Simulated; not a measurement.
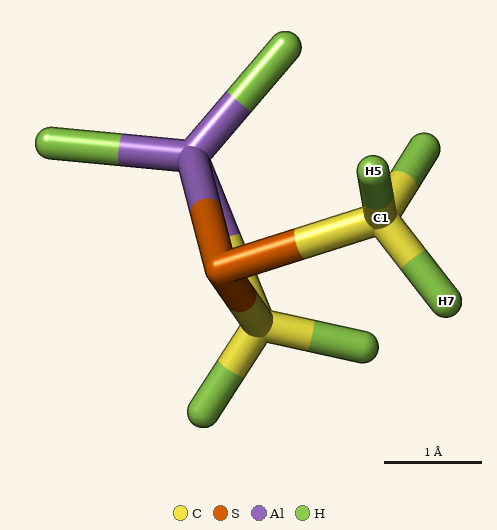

Figure 1. The input geometry (stick view, seen at a tilt; atoms are numbered from 1 in the order of the input). Sticks mark near contacts. Bond lengths as drawn: Al–C 1.89 Å, Al–H 1.48 Å, Al–S 2.35 Å, C–H 1.09 Å and C–S 1.81 to 1.87 Å.

# Molecular dynamics of C₂H₇AlS (part 1 of 3)

The run: molecular dynamics of C₂H₇AlS. Method and program: UKS BHLYP-D4/STO-3G.

It belongs to a series of runs on one base structure; here: dynamics from the start. Figures and captions count atoms from 1; the log counts them from 0 in places.

Input
```yaml
crystal:
  periodic: [false, false, false]
  atoms:
    - { symbol: C, position_ang: [-0.528607, 1.574445, 0.085406] }
    - { symbol: S, position_ang: [1.006138, 0.618657, -0.03685] }
    - { symbol: C, position_ang: [0.369699, -0.877955, -0.963634] }
    - { symbol: Al, position_ang: [0.396681, -1.479079, 0.826365] }
    - { symbol: H, position_ang: [-0.348396, 2.445944, 0.71734] }
    - { symbol: H, position_ang: [-1.3368, 0.986451, 0.526928] }
    - { symbol: H, position_ang: [-0.84699, 1.921669, -0.900154] }
    - { symbol: H, position_ang: [1.12952, -1.168557, -1.686983] }
    - { symbol: H, position_ang: [-0.543671, -0.606909, -1.489005] }
    - { symbol: H, position_ang: [1.607663, -2.179679, 1.316384] }
    - { symbol: H, position_ang: [-0.839739, -1.292087, 1.624802] }
magnetization:
  spin_polarized: true
basis:
  gaussian: { orbitals: STO-3G }
hamiltonian:
  xc: { name: BHLYP }
  dispersion: d4
md:
  timestep: 0.5
  n_steps: 395
  ensemble: nve
  temperature: 2000.0
  initial_velocities: maxwell_boltzmann
  seed: 619584
  masses: [{ species: H, mass: 2.014 }]
```

Hardware: 1 thread of Arm Neoverse V1, 24 GiB of memory available, shared host.

Launched with:
```bash
dft run input.yaml --threads 1 --pin off --max-ram 2048MiB --backend cpu --events-out ev --progress --plain --runs-dir out
```

What the program printed
```
Engine: dft, aarch64-unknown-linux-gnu
Functional definition: BHLYP
  parameter a = 0.5
  exchange = (1 - a)*b88_x + a*exact_x
  correlation = lyp_c
478 factors; integrals over basis functions are off by at most 1.6e-5 eV
mean field evaluation 1: about -19393.8608 eV, gradient 1.0e1 eV
mean field evaluation 2: about -19394.5002 eV, gradient 4.2e0 eV
mean field evaluation 4: about -19394.6026 eV, gradient 2.7e-1 eV
mean field evaluation 8: about -19394.6063 eV, gradient 2.1e-3 eV
mean field -19394.60627926 eV, -712.7386346265 hartree, gradient 3.8e-5 eV, S^2 0.000000; 0 other end points of the search recorded, 0 dependent functions left out
the calculation of the forces begins
reference -19394.60641168 eV, -712.7386394929 hartree; 24, 24 occupied and 11, 11 virtual orbitals, 478 factors
md step     0: t =     0.00 fs  T =  2000.0 K  F+E_penalty+E_count = -19394.92262358 eV  E_kin = 2.326680 eV  conserved = -19392.59594360 eV  (23 SCF iters)
these checks for a lower state are left out or cut short: starts, cluster_reference, orbital_swaps, neighbouring_geometries, increment
478 factors; integrals over basis functions are off by at most 1.6e-5 eV
mean field evaluation 16: about -19394.5643 eV, gradient 4.8e-5 eV
mean field -19394.56434707 eV, -712.7370936469 hartree, gradient 7.6e-5 eV, S^2 0.000000; 0 other end points of the search recorded, 0 dependent functions left out
the calculation of the forces begins
reference -19394.56447946 eV, -712.7370985121 hartree; 24, 24 occupied and 11, 11 virtual orbitals, 478 factors
md step     1: t =     0.50 fs  T =  1964.0 K  F+E_penalty+E_count = -19394.88079753 eV  E_kin = 2.284791 eV  conserved = -19392.59600638 eV  (24 SCF iters, 3 dispersion substeps)
[... from here on the SCF iterations and repeated set-up lines of each step are left out, up to the last step ...]
md step     2: t =     1.00 fs  T =  1860.9 K  F+E_penalty+E_count = -19394.75966278 eV  E_kin = 2.164823 eV  conserved = -19392.59483996 eV  (24 SCF iters, 3 dispersion substeps)
md step     3: t =     1.50 fs  T =  1708.2 K  F+E_penalty+E_count = -19394.57976300 eV  E_kin = 1.987221 eV  conserved = -19392.59254163 eV  (24 SCF iters, 3 dispersion substeps)
md step     4: t =     2.00 fs  T =  1537.4 K  F+E_penalty+E_count = -19394.37831720 eV  E_kin = 1.788505 eV  conserved = -19392.58981192 eV  (24 SCF iters, 3 dispersion substeps)
md step     5: t =     2.50 fs  T =  1384.3 K  F+E_penalty+E_count = -19394.19817444 eV  E_kin = 1.610387 eV  conserved = -19392.58778740 eV  (24 SCF iters, 3 dispersion substeps)
md step     6: t =     3.00 fs  T =  1275.2 K  F+E_penalty+E_count = -19394.07084071 eV  E_kin = 1.483465 eV  conserved = -19392.58737522 eV  (24 SCF iters, 3 dispersion substeps)
md step     7: t =     3.50 fs  T =  1216.0 K  F+E_penalty+E_count = -19394.00320995 eV  E_kin = 1.414627 eV  conserved = -19392.58858265 eV  (25 SCF iters, 3 dispersion substeps)
md step     8: t =     4.00 fs  T =  1192.1 K  F+E_penalty+E_count = -19393.97734878 eV  E_kin = 1.386806 eV  conserved = -19392.59054314 eV  (25 SCF iters, 3 dispersion substeps)
md step     9: t =     4.50 fs  T =  1178.3 K  F+E_penalty+E_count = -19393.96302248 eV  E_kin = 1.370814 eV  conserved = -19392.59220800 eV  (25 SCF iters, 3 dispersion substeps)
md step    10: t =     5.00 fs  T =  1152.1 K  F+E_penalty+E_count = -19393.93332557 eV  E_kin = 1.340340 eV  conserved = -19392.59298514 eV  (25 SCF iters, 3 dispersion substeps)
md step    11: t =     5.50 fs  T =  1101.4 K  F+E_penalty+E_count = -19393.87412452 eV  E_kin = 1.281267 eV  conserved = -19392.59285769 eV  (25 SCF iters, 3 dispersion substeps)
md step    12: t =     6.00 fs  T =  1025.5 K  F+E_penalty+E_count = -19393.78508583 eV  E_kin = 1.192949 eV  conserved = -19392.59213662 eV  (24 SCF iters, 3 dispersion substeps)
md step    13: t =     6.50 fs  T =   932.1 K  F+E_penalty+E_count = -19393.67550432 eV  E_kin = 1.084320 eV  conserved = -19392.59118390 eV  (25 SCF iters, 3 dispersion substeps)
md step    14: t =     7.00 fs  T =   832.7 K  F+E_penalty+E_count = -19393.55897308 eV  E_kin = 0.968710 eV  conserved = -19392.59026262 eV  (26 SCF iters, 3 dispersion substeps)
md step    15: t =     7.50 fs  T =   739.1 K  F+E_penalty+E_count = -19393.44928993 eV  E_kin = 0.859789 eV  conserved = -19392.58950076 eV  (26 SCF iters, 3 dispersion substeps)
md step    16: t =     8.00 fs  T =   661.4 K  F+E_penalty+E_count = -19393.35829917 eV  E_kin = 0.769383 eV  conserved = -19392.58891628 eV  (26 SCF iters, 3 dispersion substeps)
md step    17: t =     8.50 fs  T =   607.7 K  F+E_penalty+E_count = -19393.29539048 eV  E_kin = 0.706926 eV  conserved = -19392.58846453 eV  (26 SCF iters, 3 dispersion substeps)
md step    18: t =     9.00 fs  T =   584.4 K  F+E_penalty+E_count = -19393.26795883 eV  E_kin = 0.679862 eV  conserved = -19392.58809656 eV  (25 SCF iters, 3 dispersion substeps)
md step    19: t =     9.50 fs  T =   596.7 K  F+E_penalty+E_count = -19393.28193490 eV  E_kin = 0.694111 eV  conserved = -19392.58782430 eV  (26 SCF iters, 3 dispersion substeps)
md step    20: t =    10.00 fs  T =   647.9 K  F+E_penalty+E_count = -19393.34143902 eV  E_kin = 0.753675 eV  conserved = -19392.58776451 eV  (25 SCF iters, 3 dispersion substeps)
md step    21: t =    10.50 fs  T =   738.2 K  F+E_penalty+E_count = -19393.44695111 eV  E_kin = 0.858827 eV  conserved = -19392.58812408 eV  (25 SCF iters, 3 dispersion substeps)
md step    22: t =    11.00 fs  T =   862.4 K  F+E_penalty+E_count = -19393.59232397 eV  E_kin = 1.003231 eV  conserved = -19392.58909285 eV  (25 SCF iters, 3 dispersion substeps)
md step    23: t =    11.50 fs  T =  1007.1 K  F+E_penalty+E_count = -19393.76226147 eV  E_kin = 1.171578 eV  conserved = -19392.59068316 eV  (25 SCF iters, 3 dispersion substeps)
md step    24: t =    12.00 fs  T =  1151.8 K  F+E_penalty+E_count = -19393.93253013 eV  E_kin = 1.339901 eV  conserved = -19392.59262940 eV  (25 SCF iters, 3 dispersion substeps)
md step    25: t =    12.50 fs  T =  1272.0 K  F+E_penalty+E_count = -19394.07424915 eV  E_kin = 1.479815 eV  conserved = -19392.59443390 eV  (25 SCF iters, 3 dispersion substeps)
md step    26: t =    13.00 fs  T =  1346.1 K  F+E_penalty+E_count = -19394.16149417 eV  E_kin = 1.565954 eV  conserved = -19392.59553997 eV  (25 SCF iters, 3 dispersion substeps)
md step    27: t =    13.50 fs  T =  1361.7 K  F+E_penalty+E_count = -19394.17963676 eV  E_kin = 1.584100 eV  conserved = -19392.59553640 eV  (25 SCF iters, 3 dispersion substeps)
md step    28: t =    14.00 fs  T =  1321.2 K  F+E_penalty+E_count = -19394.13134319 eV  E_kin = 1.537019 eV  conserved = -19392.59432432 eV  (25 SCF iters, 3 dispersion substeps)
md step    29: t =    14.50 fs  T =  1242.5 K  F+E_penalty+E_count = -19394.03767603 eV  E_kin = 1.445451 eV  conserved = -19392.59222493 eV  (25 SCF iters, 3 dispersion substeps)
md step    30: t =    15.00 fs  T =  1154.2 K  F+E_penalty+E_count = -19393.93273300 eV  E_kin = 1.342760 eV  conserved = -19392.58997323 eV  (25 SCF iters, 3 dispersion substeps)
md step    31: t =    15.50 fs  T =  1086.3 K  F+E_penalty+E_count = -19393.85216410 eV  E_kin = 1.263681 eV  conserved = -19392.58848321 eV  (25 SCF iters, 3 dispersion substeps)
md step    32: t =    16.00 fs  T =  1058.1 K  F+E_penalty+E_count = -19393.81935406 eV  E_kin = 1.230986 eV  conserved = -19392.58836785 eV  (25 SCF iters, 3 dispersion substeps)
md step    33: t =    16.50 fs  T =  1071.8 K  F+E_penalty+E_count = -19393.83635437 eV  E_kin = 1.246834 eV  conserved = -19392.58952045 eV  (25 SCF iters, 3 dispersion substeps)
md step    34: t =    17.00 fs  T =  1112.5 K  F+E_penalty+E_count = -19393.88545447 eV  E_kin = 1.294269 eV  conserved = -19392.59118562 eV  (25 SCF iters, 3 dispersion substeps)
md step    35: t =    17.50 fs  T =  1158.6 K  F+E_penalty+E_count = -19393.94029846 eV  E_kin = 1.347793 eV  conserved = -19392.59250568 eV  (27 SCF iters, 3 dispersion substeps)
md step    36: t =    18.00 fs  T =  1191.2 K  F+E_penalty+E_count = -19393.97881287 eV  E_kin = 1.385788 eV  conserved = -19392.59302478 eV  (27 SCF iters, 3 dispersion substeps)
md step    37: t =    18.50 fs  T =  1201.5 K  F+E_penalty+E_count = -19393.99055682 eV  E_kin = 1.397771 eV  conserved = -19392.59278585 eV  (27 SCF iters, 3 dispersion substeps)
md step    38: t =    19.00 fs  T =  1190.2 K  F+E_penalty+E_count = -19393.97672498 eV  E_kin = 1.384613 eV  conserved = -19392.59211171 eV  (24 SCF iters, 3 dispersion substeps)
md step    39: t =    19.50 fs  T =  1164.2 K  F+E_penalty+E_count = -19393.94568263 eV  E_kin = 1.354328 eV  conserved = -19392.59135510 eV  (26 SCF iters, 3 dispersion substeps)
md step    40: t =    20.00 fs  T =  1132.1 K  F+E_penalty+E_count = -19393.90772436 eV  E_kin = 1.316966 eV  conserved = -19392.59075864 eV  (27 SCF iters, 3 dispersion substeps)
md step    41: t =    20.50 fs  T =  1101.0 K  F+E_penalty+E_count = -19393.87128716 eV  E_kin = 1.280863 eV  conserved = -19392.59042450 eV  (26 SCF iters, 3 dispersion substeps)
md step    42: t =    21.00 fs  T =  1075.3 K  F+E_penalty+E_count = -19393.84122942 eV  E_kin = 1.250890 eV  conserved = -19392.59033943 eV  (27 SCF iters, 3 dispersion substeps)
md step    43: t =    21.50 fs  T =  1056.0 K  F+E_penalty+E_count = -19393.81889692 eV  E_kin = 1.228484 eV  conserved = -19392.59041251 eV  (27 SCF iters, 3 dispersion substeps)
md step    44: t =    22.00 fs  T =  1042.6 K  F+E_penalty+E_count = -19393.80343003 eV  E_kin = 1.212918 eV  conserved = -19392.59051239 eV  (27 SCF iters, 3 dispersion substeps)
md step    45: t =    22.50 fs  T =  1034.3 K  F+E_penalty+E_count = -19393.79372141 eV  E_kin = 1.203209 eV  conserved = -19392.59051195 eV  (27 SCF iters, 3 dispersion substeps)
md step    46: t =    23.00 fs  T =  1031.5 K  F+E_penalty+E_count = -19393.79028254 eV  E_kin = 1.199932 eV  conserved = -19392.59035098 eV  (27 SCF iters, 3 dispersion substeps)
md step    47: t =    23.50 fs  T =  1036.6 K  F+E_penalty+E_count = -19393.79601813 eV  E_kin = 1.205906 eV  conserved = -19392.59011235 eV  (27 SCF iters, 3 dispersion substeps)
md step    48: t =    24.00 fs  T =  1052.9 K  F+E_penalty+E_count = -19393.81488461 eV  E_kin = 1.224852 eV  conserved = -19392.59003244 eV  (27 SCF iters, 3 dispersion substeps)
md step    49: t =    24.50 fs  T =  1081.3 K  F+E_penalty+E_count = -19393.84833421 eV  E_kin = 1.257941 eV  conserved = -19392.59039295 eV  (25 SCF iters, 3 dispersion substeps)
md step    50: t =    25.00 fs  T =  1117.4 K  F+E_penalty+E_count = -19393.89125108 eV  E_kin = 1.299948 eV  conserved = -19392.59130284 eV  (24 SCF iters, 3 dispersion substeps)
md step    51: t =    25.50 fs  T =  1150.2 K  F+E_penalty+E_count = -19393.93057109 eV  E_kin = 1.338051 eV  conserved = -19392.59252048 eV  (27 SCF iters, 3 dispersion substeps)
md step    52: t =    26.00 fs  T =  1165.2 K  F+E_penalty+E_count = -19393.94900083 eV  E_kin = 1.355489 eV  conserved = -19392.59351191 eV  (24 SCF iters, 3 dispersion substeps)
md step    53: t =    26.50 fs  T =  1151.2 K  F+E_penalty+E_count = -19393.93292595 eV  E_kin = 1.339188 eV  conserved = -19392.59373844 eV  (24 SCF iters, 3 dispersion substeps)
md step    54: t =    27.00 fs  T =  1106.5 K  F+E_penalty+E_count = -19393.88027939 eV  E_kin = 1.287293 eV  conserved = -19392.59298616 eV  (23 SCF iters, 3 dispersion substeps)
md step    55: t =    27.50 fs  T =  1041.8 K  F+E_penalty+E_count = -19393.80354565 eV  E_kin = 1.212024 eV  conserved = -19392.59152145 eV  (24 SCF iters, 3 dispersion substeps)
md step    56: t =    28.00 fs  T =   976.2 K  F+E_penalty+E_count = -19393.72559771 eV  E_kin = 1.135605 eV  conserved = -19392.58999240 eV  (23 SCF iters, 3 dispersion substeps)
md step    57: t =    28.50 fs  T =   929.0 K  F+E_penalty+E_count = -19393.66986278 eV  E_kin = 1.080742 eV  conserved = -19392.58912058 eV  (23 SCF iters, 3 dispersion substeps)
md step    58: t =    29.00 fs  T =   911.3 K  F+E_penalty+E_count = -19393.64949450 eV  E_kin = 1.060189 eV  conserved = -19392.58930571 eV  (24 SCF iters, 3 dispersion substeps)
md step    59: t =    29.50 fs  T =   920.7 K  F+E_penalty+E_count = -19393.66144429 eV  E_kin = 1.071080 eV  conserved = -19392.59036412 eV  (23 SCF iters, 3 dispersion substeps)
md step    60: t =    30.00 fs  T =   943.4 K  F+E_penalty+E_count = -19393.68917649 eV  E_kin = 1.097533 eV  conserved = -19392.59164331 eV  (24 SCF iters, 3 dispersion substeps)
md step    61: t =    30.50 fs  T =   962.6 K  F+E_penalty+E_count = -19393.71233671 eV  E_kin = 1.119884 eV  conserved = -19392.59245259 eV  (24 SCF iters, 3 dispersion substeps)
md step    62: t =    31.00 fs  T =   966.7 K  F+E_penalty+E_count = -19393.71705997 eV  E_kin = 1.124575 eV  conserved = -19392.59248485 eV  (23 SCF iters, 3 dispersion substeps)
md step    63: t =    31.50 fs  T =   953.4 K  F+E_penalty+E_count = -19393.70095099 eV  E_kin = 1.109074 eV  conserved = -19392.59187708 eV  (24 SCF iters, 3 dispersion substeps)
md step    64: t =    32.00 fs  T =   928.8 K  F+E_penalty+E_count = -19393.67150271 eV  E_kin = 1.080501 eV  conserved = -19392.59100148 eV  (27 SCF iters, 3 dispersion substeps)
md step    65: t =    32.50 fs  T =   903.1 K  F+E_penalty+E_count = -19393.64077964 eV  E_kin = 1.050566 eV  conserved = -19392.59021373 eV  (27 SCF iters, 3 dispersion substeps)
md step    66: t =    33.00 fs  T =   885.7 K  F+E_penalty+E_count = -19393.62007633 eV  E_kin = 1.030365 eV  conserved = -19392.58971129 eV  (27 SCF iters, 3 dispersion substeps)
md step    67: t =    33.50 fs  T =   883.0 K  F+E_penalty+E_count = -19393.61678520 eV  E_kin = 1.027248 eV  conserved = -19392.58953735 eV  (26 SCF iters, 3 dispersion substeps)
md step    68: t =    34.00 fs  T =   897.5 K  F+E_penalty+E_count = -19393.63369125 eV  E_kin = 1.044103 eV  conserved = -19392.58958776 eV  (25 SCF iters, 3 dispersion substeps)
md step    69: t =    34.50 fs  T =   928.6 K  F+E_penalty+E_count = -19393.67006873 eV  E_kin = 1.080305 eV  conserved = -19392.58976404 eV  (27 SCF iters, 3 dispersion substeps)
md step    70: t =    35.00 fs  T =   974.2 K  F+E_penalty+E_count = -19393.72325746 eV  E_kin = 1.133291 eV  conserved = -19392.58996631 eV  (27 SCF iters, 3 dispersion substeps)
md step    71: t =    35.50 fs  T =  1031.5 K  F+E_penalty+E_count = -19393.79016500 eV  E_kin = 1.200031 eV  conserved = -19392.59013439 eV  (24 SCF iters, 3 dispersion substeps)
md step    72: t =    36.00 fs  T =  1098.5 K  F+E_penalty+E_count = -19393.86816877 eV  E_kin = 1.277904 eV  conserved = -19392.59026481 eV  (24 SCF iters, 3 dispersion substeps)
md step    73: t =    36.50 fs  T =  1173.1 K  F+E_penalty+E_count = -19393.95514816 eV  E_kin = 1.364727 eV  conserved = -19392.59042164 eV  (24 SCF iters, 3 dispersion substeps)
md step    74: t =    37.00 fs  T =  1253.1 K  F+E_penalty+E_count = -19394.04851876 eV  E_kin = 1.457800 eV  conserved = -19392.59071920 eV  (25 SCF iters, 3 dispersion substeps)
md step    75: t =    37.50 fs  T =  1334.4 K  F+E_penalty+E_count = -19394.14359234 eV  E_kin = 1.552341 eV  conserved = -19392.59125129 eV  (24 SCF iters, 3 dispersion substeps)
md step    76: t =    38.00 fs  T =  1410.0 K  F+E_penalty+E_count = -19394.23233999 eV  E_kin = 1.640358 eV  conserved = -19392.59198242 eV  (23 SCF iters, 3 dispersion substeps)
md step    77: t =    38.50 fs  T =  1471.1 K  F+E_penalty+E_count = -19394.30409640 eV  E_kin = 1.711411 eV  conserved = -19392.59268497 eV  (24 SCF iters, 3 dispersion substeps)
md step    78: t =    39.00 fs  T =  1509.4 K  F+E_penalty+E_count = -19394.34899501 eV  E_kin = 1.755977 eV  conserved = -19392.59301822 eV  (24 SCF iters, 3 dispersion substeps)
md step    79: t =    39.50 fs  T =  1521.6 K  F+E_penalty+E_count = -19394.36285904 eV  E_kin = 1.770100 eV  conserved = -19392.59275906 eV  (24 SCF iters, 3 dispersion substeps)
md step    80: t =    40.00 fs  T =  1511.4 K  F+E_penalty+E_count = -19394.35028515 eV  E_kin = 1.758276 eV  conserved = -19392.59200881 eV  (24 SCF iters, 3 dispersion substeps)
md step    81: t =    40.50 fs  T =  1488.7 K  F+E_penalty+E_count = -19394.32302894 eV  E_kin = 1.731850 eV  conserved = -19392.59117879 eV  (24 SCF iters, 3 dispersion substeps)
md step    82: t =    41.00 fs  T =  1464.1 K  F+E_penalty+E_count = -19394.29397062 eV  E_kin = 1.703244 eV  conserved = -19392.59072702 eV  (24 SCF iters, 3 dispersion substeps)
md step    83: t =    41.50 fs  T =  1443.7 K  F+E_penalty+E_count = -19394.27038463 eV  E_kin = 1.679515 eV  conserved = -19392.59086967 eV  (24 SCF iters, 3 dispersion substeps)
md step    84: t =    42.00 fs  T =  1426.2 K  F+E_penalty+E_count = -19394.25063078 eV  E_kin = 1.659141 eV  conserved = -19392.59149002 eV  (24 SCF iters, 3 dispersion substeps)
md step    85: t =    42.50 fs  T =  1404.1 K  F+E_penalty+E_count = -19394.22573599 eV  E_kin = 1.633498 eV  conserved = -19392.59223789 eV  (24 SCF iters, 3 dispersion substeps)
md step    86: t =    43.00 fs  T =  1368.3 K  F+E_penalty+E_count = -19394.18454597 eV  E_kin = 1.591836 eV  conserved = -19392.59270988 eV  (24 SCF iters, 3 dispersion substeps)
md step    87: t =    43.50 fs  T =  1312.7 K  F+E_penalty+E_count = -19394.11976918 eV  E_kin = 1.527119 eV  conserved = -19392.59265026 eV  (24 SCF iters, 3 dispersion substeps)
md step    88: t =    44.00 fs  T =  1237.7 K  F+E_penalty+E_count = -19394.03194408 eV  E_kin = 1.439895 eV  conserved = -19392.59204916 eV  (24 SCF iters, 3 dispersion substeps)
md step    89: t =    44.50 fs  T =  1150.4 K  F+E_penalty+E_count = -19393.92951466 eV  E_kin = 1.338345 eV  conserved = -19392.59116928 eV  (24 SCF iters, 3 dispersion substeps)
md step    90: t =    45.00 fs  T =  1061.4 K  F+E_penalty+E_count = -19393.82515059 eV  E_kin = 1.234805 eV  conserved = -19392.59034583 eV  (24 SCF iters, 3 dispersion substeps)
md step    91: t =    45.50 fs  T =   980.8 K  F+E_penalty+E_count = -19393.73084676 eV  E_kin = 1.141043 eV  conserved = -19392.58980352 eV  (24 SCF iters, 3 dispersion substeps)
md step    92: t =    46.00 fs  T =   915.4 K  F+E_penalty+E_count = -19393.65452882 eV  E_kin = 1.064952 eV  conserved = -19392.58957675 eV  (26 SCF iters, 3 dispersion substeps)
md step    93: t =    46.50 fs  T =   868.1 K  F+E_penalty+E_count = -19393.59942418 eV  E_kin = 1.009867 eV  conserved = -19392.58955743 eV  (27 SCF iters, 3 dispersion substeps)
md step    94: t =    47.00 fs  T =   838.9 K  F+E_penalty+E_count = -19393.56554848 eV  E_kin = 0.975939 eV  conserved = -19392.58960901 eV  (26 SCF iters, 3 dispersion substeps)
md step    95: t =    47.50 fs  T =   827.0 K  F+E_penalty+E_count = -19393.55172245 eV  E_kin = 0.962077 eV  conserved = -19392.58964505 eV  (24 SCF iters, 3 dispersion substeps)
md step    96: t =    48.00 fs  T =   831.4 K  F+E_penalty+E_count = -19393.55689480 eV  E_kin = 0.967238 eV  conserved = -19392.58965668 eV  (26 SCF iters, 3 dispersion substeps)
md step    97: t =    48.50 fs  T =   851.6 K  F+E_penalty+E_count = -19393.58034116 eV  E_kin = 0.990645 eV  conserved = -19392.58969637 eV  (27 SCF iters, 3 dispersion substeps)
```

Run time: the BHLYP-D4/STO-3G dynamics run behind this (11 atoms in its input) took 19 min (wall time) on one thread of Arm Neoverse V1. The machine was shared, so the time is rough. The program was a development build.
